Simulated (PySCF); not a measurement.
Input

```
{"job": {"kind": "nmr", "xc": "PBE0", "basis": "pcSseg-1"}, "charge": -1, "multiplicity": 1}
C      1.595089     2.467264     1.201896
N      1.552750     1.197729     0.551472
C      2.713960     0.428525     0.862839
B      0.186432     0.449114     0.436833
N      0.403681    -0.752205    -0.538936
C      1.094082    -0.529503    -1.767864
C     -0.673572    -1.670429    -0.722075
N     -0.868830     1.495109    -0.046091
C     -0.562354     2.281665    -1.196461
C     -2.253741     1.153900    -0.017080
N     -0.342286    -0.144837     1.782342
C     -0.741977     0.762558     2.808378
C      0.298738    -1.291593     2.338294
H      2.423469     3.108900     0.819933
H      1.756184     2.399404     2.307540
H      0.646996     3.002588     1.048237
H      2.625109    -0.581039     0.435548
H      2.886388     0.305094     1.961779
H      3.646395     0.892239     0.464480
H      1.612257    -1.447495    -2.132158
H      0.424586    -0.212361    -2.606975
H      1.846668     0.262286    -1.641503
H     -1.255857    -1.763036     0.206440
H     -1.388613    -1.365521    -1.527445
H     -0.316862    -2.687066    -1.009259
H     -0.873031     1.804253    -2.160089
H      0.521756     2.456199    -1.258522
H     -1.071580     3.273838    -1.178242
H     -2.453542     0.454065     0.807305
H     -2.906011     2.048300     0.120381
H     -2.614839     0.664035    -0.956606
H      0.094823     1.066643     3.487191
H     -1.523354     0.328832     3.475633
H     -1.146794     1.683418     2.363857
H      1.149830    -1.042301     3.021258
H     -0.399634    -1.911551     2.948419
H      0.706066    -1.923308     1.535544
```

Command:

```sh
OMP_NUM_THREADS=2 python probes_run.py task.json out
```

Geometry: PBE0-D3(BJ)/def2-SVP.

All numbers below come from PBE0/pcSseg-1, SCF density, gas phase, non-relativistic (PySCF).

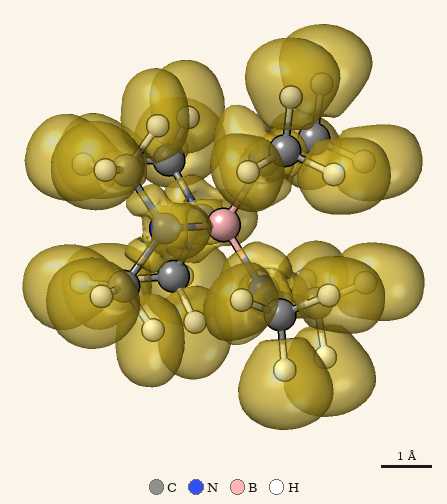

C₈H₂₄BN₄ (charge −1). Isosurface of the ELF at 0.75 (yellow), seen at a tilt. Only the valence region is drawn (cores and ρ < 0.01 e/Å³ removed).

Question: Identify the bonds, lone pairs and shells in this picture.

Answer: At this value the surface marks out 24 regions around hydrogen nuclei and four regions on N in which the atom's valence shell and bonds are merged. Profiles from the grid: C–N (1.43 Å): the ELF peaks at about 0.90 between the atoms; localised, covalent bonding. B–N (1.56 Å): the ELF peaks at about 0.95 between the atoms: a polar covalent bond.

The PBE0/pcSseg-1 NMR shielding run behind this (37 atoms in its input) took 1.8 min on 2 threads of Intel Xeon at 2.8 GHz, with a peak memory of 2.7 GiB. The host was shared, so the time is rough.
